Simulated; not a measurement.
# F2GaH (SMILES [F][GaH][F]): what the fields show

Input file:

```
crystal:
  periodic: [false, false, false]
  atoms:
    - { symbol: F, position_ang: [-0.9266, -0.4587, 1.1373] }
    - { symbol: Ga, position_ang: [0.0578, 0.1008, -0.2606] }
    - { symbol: F, position_ang: [1.6572, -0.4133, 0.3353] }
    - { symbol: H, position_ang: [-0.7328, 0.711, -1.2323] }
basis:
  gaussian: { orbitals: def2-SVP }
hamiltonian:
  xc: pbe
  dispersion: d4
relax:
  f_tol: 0.02
  max_steps: 40
scf:
  lower_state_search: "off"
output:
  orbitals: {}
```

Command:

```sh
dft run input.yaml --threads 2 --pin off --max-ram 3072MiB --backend cpu --events-out ev --progress --plain --runs-dir out
```

The fields are those of the run's last geometry, not of the input's.

Level of theory: RKS PBE-D4/def2-SVP.

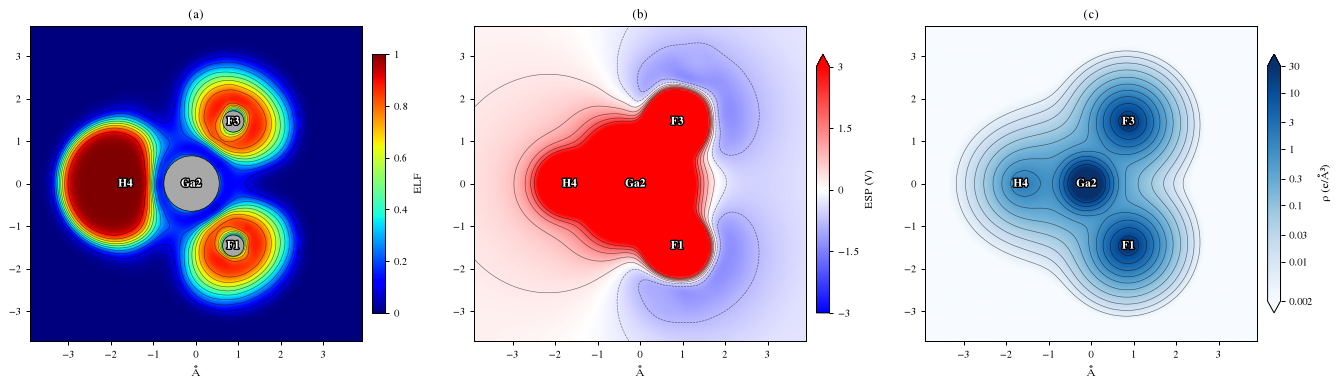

Figure 1. (a) electron localisation function; (b) molecular electrostatic potential; (c) total electron density on the molecular plane. Grey discs cover the atomic cores in the ELF map.

Q: Interpret the plot.

A: The plane passes through F, Ga and H nuclei. Ga–F (1.76 Å): ρ at the midpoint is about 0.83 e/Å³; the ELF peaks at about 0.80 in the valence shell of F, 0.5 Å from its nucleus, and is about 0.15 at the midpoint. Ga–H (1.55 Å): ρ is about 1 e/Å³ halfway; the ELF climbs to about 1 towards the hydrogen. The ELF also peaks beside F1 and F3, away from the bonds: lone-pair regions. In this plane, outside the dense part of the molecule, the potential is most negative (−1.3 V) near F1 and F3.

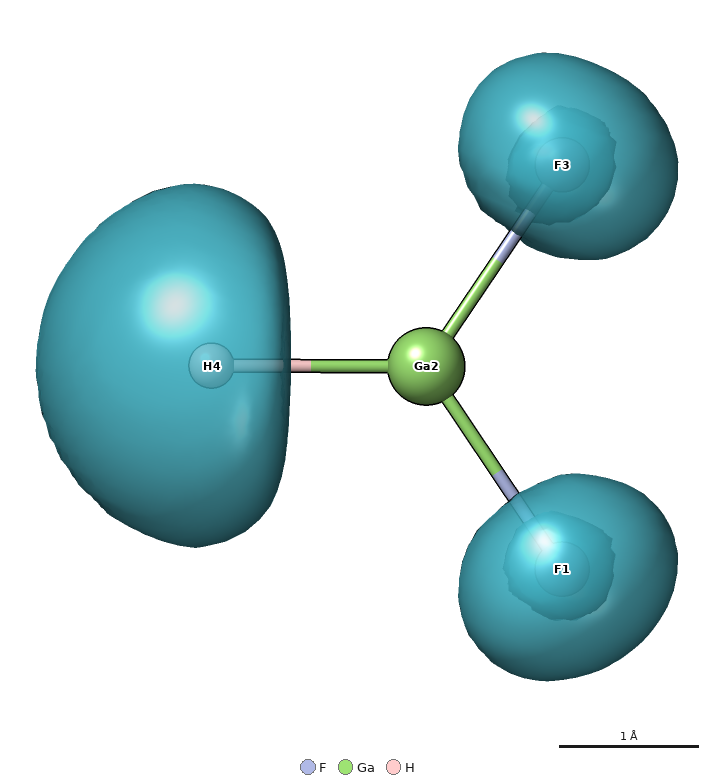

Figure 2. Isosurface of the ELF at 0.75 (cyan), seen at a tilt. Only the valence region is drawn (cores and ρ < 0.01 e/Å³ removed).

Q: Where are the electrons localised?

A: The ELF exceeds this value in one region around a hydrogen nucleus and two regions wrapped around F (the valence shell of each).

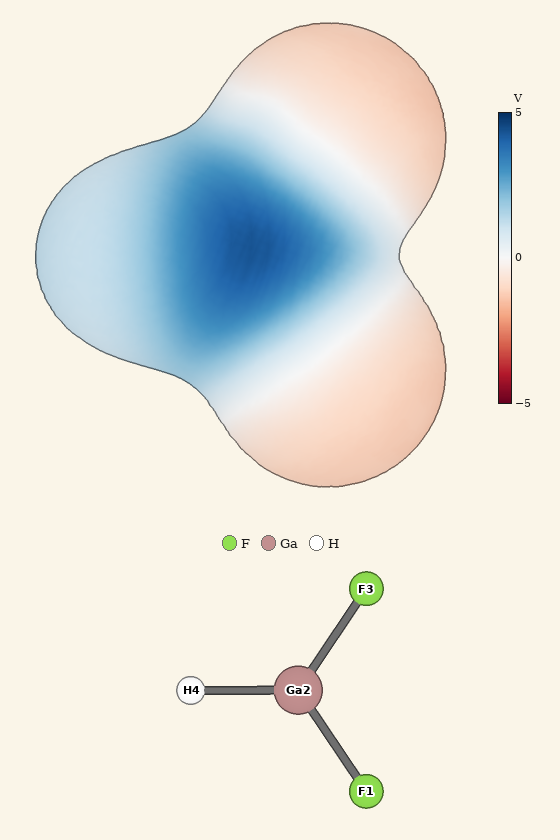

Figure 3. The molecular electrostatic potential painted on the density surface at 0.004 e/bohr³, seen across its widest extent; red is negative and blue positive. The bare structure is drawn below in the same view.

Q: Describe the electrostatic potential map.

A: The most negative region (about −1.3 V, or −30 kcal/mol for a unit charge) lies over F1 and F3, the most positive (about +4.3 V, or +99 kcal/mol for a unit charge) over Ga2.

The PBE-D4/def2-SVP relaxation behind this (4 atoms in its input) needed 4.9 s of wall time on 2 threads of Arm Neoverse N1, with a peak memory of 0.1 GiB. The host was shared with other jobs. The program was a development build.
